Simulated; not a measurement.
# Neighbours in HgH₂, shell by shell

HgH₂ in the trigonal space group P3̄m1, a = 3.268 Å and c = 5.406 Å. The picture shows the structure after relaxing cell and atoms with PBE.

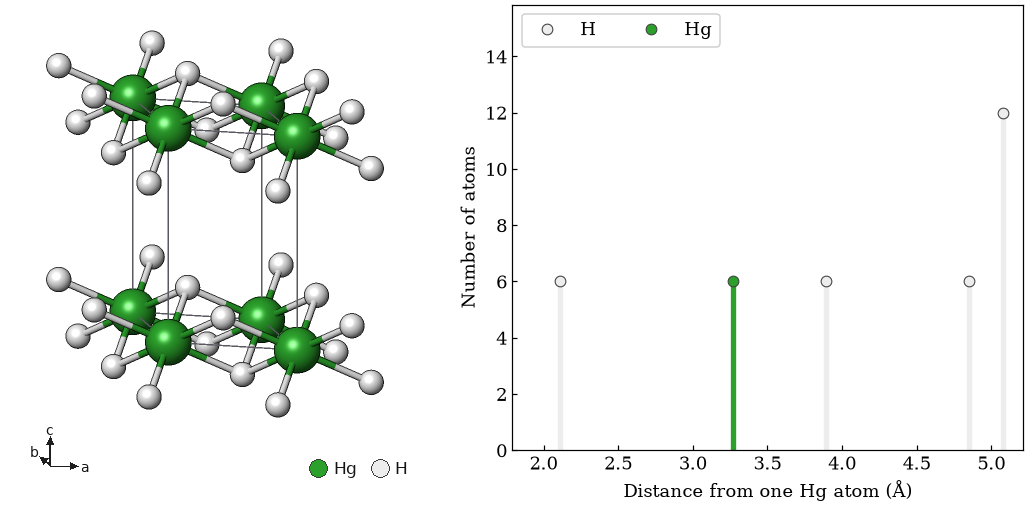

Counting outward from one Hg, the atoms come in shells: 6 H at 2.11 Å, 6 Hg at 3.27 Å, 6 H at 3.89 Å and 6 H at 4.85 Å. A pair distribution function has its peaks at these distances, each broadened by the atoms' motion. The nearest other Hg atoms lie 3.27 Å away, 1.55 times as far as the first shell.

| distance (Å) | element | atoms |
| --- | --- | --- |
| 2.107 | H | 6 |
| 3.268 | Hg | 6 |
| 3.889 | H | 6 |
| 4.849 | H | 6 |
| 5.080 | H | 12 |

The structure was constructed for the calculation and doesn't come from an experiment.

Run time: 8.4 s on 4 threads of Intel Xeon Platinum 8488C (Sapphire Rapids), shared host (cell relaxation, PBE, HgH2, 3 atoms, k-mesh 12×12×8, cutoff 420 eV).
